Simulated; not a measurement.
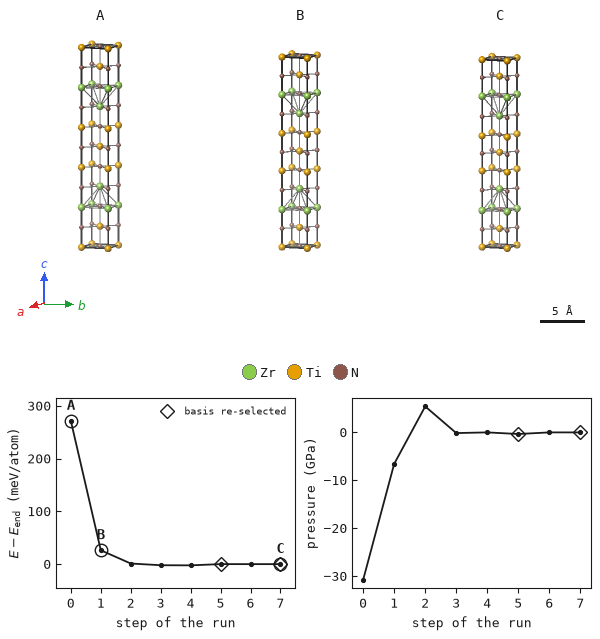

Frames of a relaxation of a crystal of Zr2Ti3N5 (a generated structure, set up in I4/mmm) (coarse preliminary run), marked on the history of the run. Style: ball-and-stick. Shown: the conventional cell (2 times the calculation's cell), slightly off an axis. Lengths and directions refer to the drawn axes.

Theory: DFT PBE, scalar-relativistic, plane waves, PAW. Settings: plane-wave cutoff 420 eV; k-point mesh 8 × 8 × 8; occupations gaussian; smearing width 0.1 eV; collinear spin; cell and atoms relaxed; force threshold 0.04 eV/Å; at most 70 steps.

> What happens along the run?

The largest moves relative to the cell, 0.14 Å, are those of Ti atoms. By element the largest moves are Ti 0.14 Å, N 0.11 Å, Zr 0.10 Å. The drawn cell changes as follows: a = b 3.309 → 3.129 Å (−5.4 %), c 23.395 → 21.944 Å (−6.2 %); the volume changes by −16.1 %. Some distances before and after: Ti–Ti 3.309 → 3.019 Å, N–Ti 2.339 → 2.054 Å, N–Ti 2.339 → 2.082 Å, Ti–Ti 3.309 → 3.129 Å. The space group stays I4/mmm (No. 139). The energy falls by 272 meV per atom in 5 accepted moves (7 points after the start). Largest force component: 0.91 eV/Å at the start, 0.0038 eV/Å at the end. Pressure: −30.76 GPa at the start and −0.01 GPa at the end. The SCF was repeated twice at an unchanged geometry on a basis and grid sized afresh for the cell, which shifted the energy by 2.4 meV per atom at most. The program noted that the starting moments weren't kept. The run took 77 s on 4 threads of Intel(R) Xeon(R) 6975P-C (Granite Rapids) (shared host), peak memory 1 GiB. Energy changes below include the shifts from bases selected anew. From step 0 to 1: Zr atoms move most (0.05 Å), volume −13.8 %, energy −245 meV per atom. From step 1 to 7: Ti atoms move most (0.11 Å), volume −2.8 %, energy −26.3 meV per atom.
